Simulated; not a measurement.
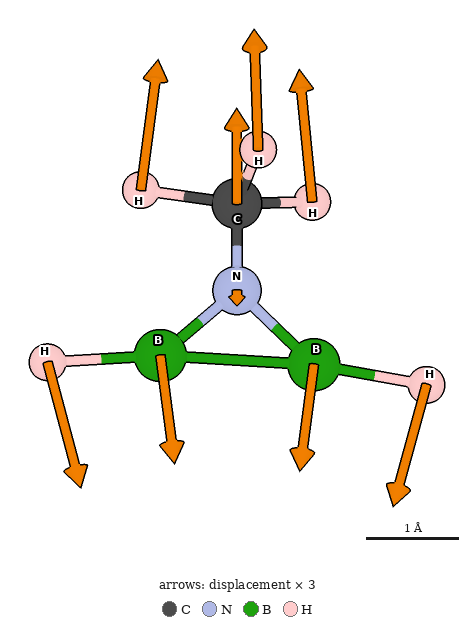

A relaxation of CH5B2N. The starting structure is drawn; orange arrows show the displacements, magnified 3 times. The two geometries are superimposed by the best rigid fit.

A ball-and-stick model, seen at a tilt.



The calculation used an electronic-structure code, RKS PBE-D4/def2-SVP.

Input file:
```yaml
crystal:
  periodic: [false, false, false]
  atoms:
    - {symbol: C, position_ang: [0.059029, 0.685776, -0.525893]}
    - {symbol: N, position_ang: [-0.011667, -0.113675, 0.086740]}
    - {symbol: B, position_ang: [0.281066, -1.250461, -0.029321]}
    - {symbol: B, position_ang: [-0.416695, -0.258291, 1.184540]}
    - {symbol: H, position_ang: [-0.050522, 0.239842, -1.565372]}
    - {symbol: H, position_ang: [-0.787159, 1.363278, -0.185506]}
    - {symbol: H, position_ang: [1.101349, 1.088246, -0.298501]}
    - {symbol: H, position_ang: [0.773576, -2.102044, -0.831631]}
    - {symbol: H, position_ang: [-0.948978, 0.347329, 2.164944]}
basis:
  gaussian: {orbitals: def2-SVP}
hamiltonian: {xc: pbe, dispersion: d4}
relax: {f_tol: 0.03, max_steps: 250}
```

Launched with:
```bash
dft run in.yaml --threads 2 --pin off --events-out ev --progress --plain --max-ram 4352MiB
```

**What did the optimiser do to the structure, and how much energy did it gain?**

The largest moves after the best rigid fit, 0.51 Å, are those of H5 and H6. By element the largest moves are H 0.51 Å, B 0.42 Å, C 0.37 Å, N 0.06 Å. Among the contacts that change: C1–B3 2.011 → 2.734 Å, C1–N2 1.010 → 1.447 Å, N2–B3 1.180 → 1.417 Å, B3–B4 1.716 → 1.609 Å. Among the angles between lasting bonds that change: B3–N2–B4 93.4° → 69.2°, N2–B4–B3 43.3° → 55.4°, C1–N2–B3 133.3° → 145.4°. The energy falls by 318.2 kcal/mol in 7 geometry steps. Largest force component: 44 eV/Å at the start, 0.004 eV/Å at the end. Cost: 15 s on 2 threads of Intel Xeon Platinum 8259CL @ 2.50GHz, on a shared host.
